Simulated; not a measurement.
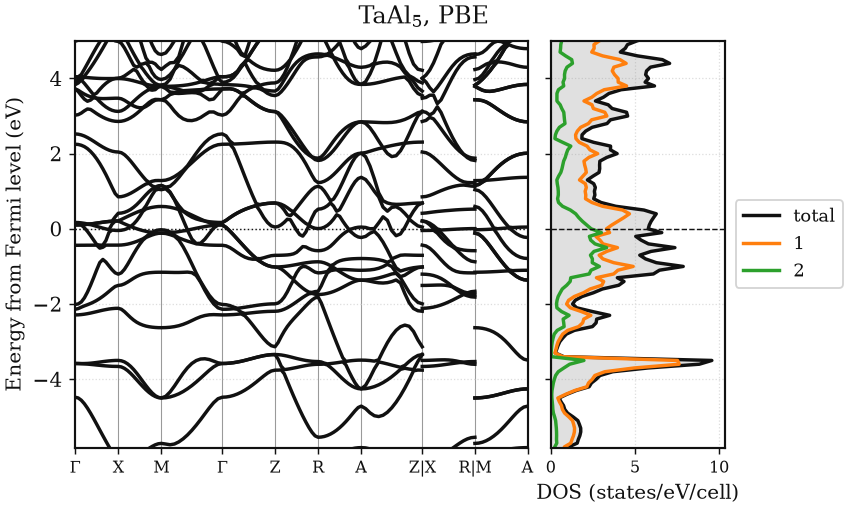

Band structure and density of states. Energies are counted from the Fermi level. The partial curves are projected on Löwdin-orthogonalised atomic shells.

The material is TaAl$_{5}$, space group P4/mmm, 6 atoms in the cell; a = 6.31 Å, b = 6.31 Å, c = 5.17 Å, α = 90.00°, β = 90.00°, γ = 90.00°.

Method: DFT PBE, scalar-relativistic, plane waves, PAW, no spin polarisation, 6×6×8 k mesh, 420 eV cutoff, Gaussian smearing of 0.1 eV.

Q: Assign each number in the legend. The candidates: Al, Ta.

A: 1 is Al; 2 is Ta.

Q: Metal, semiconductor or insulator?

A: A metal: 3 bands cross the Fermi level along this path.

The structure is an invented one, so it need not be a known or stable phase. Spin-orbit coupling is left out, which matters for Ta.

Cost: the PBE single point behind this (6 atoms in its input) needed 4.5 min on one thread of Intel Xeon at 2.5 GHz (Skylake/Cascade Lake), with a peak memory of 0.73 GiB. The host was shared, so the time is rough. The program was a development build.
